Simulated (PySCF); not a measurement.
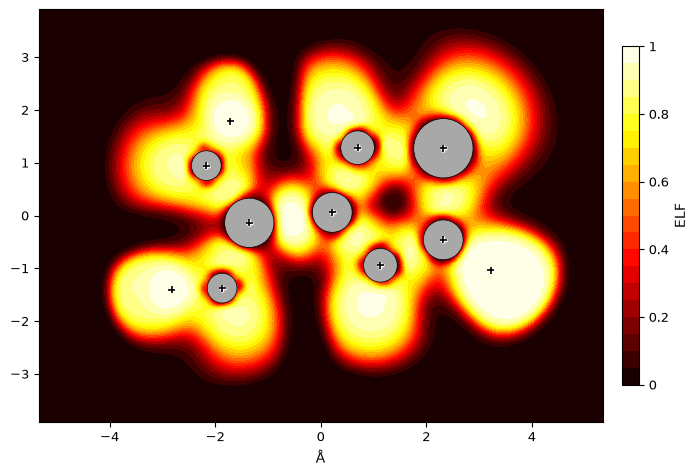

The ELF on a plane through atoms (crosses mark nuclei in the plane; grey discs cover the cores).

Theory: PBE0/pcSseg-1, SCF density, gas phase, non-relativistic (PySCF 2.14.0).

Candidates:
A. C₈H₆N₂ (SMILES C=Nc1cccc(C#N)c1)
B. C₂H₃BN₂O₂S (SMILES OB(O)c1ncsn1)
C. C₅H₃F₃S (SMILES C#C/C=C/SC(F)(F)F)

Which candidate gave the map?

Candidate B: C₂H₃BN₂O₂S on the molecular plane, which holds O, B, C, N, S and H. C–N (1.28 Å): the ELF peaks at about 0.90 between the atoms: localised, covalent bonding. B–O (1.34 Å): the ELF peaks at about 0.90 between the atoms (a polar covalent bond).

Timing: 3 timed runs behind this (PBE0/pcSseg-1 NMR shielding; inputs of 11 to 16 atoms) took 21 to 38 s of wall time each, on one thread of Arm Neoverse V1. The hosts were shared with other jobs.
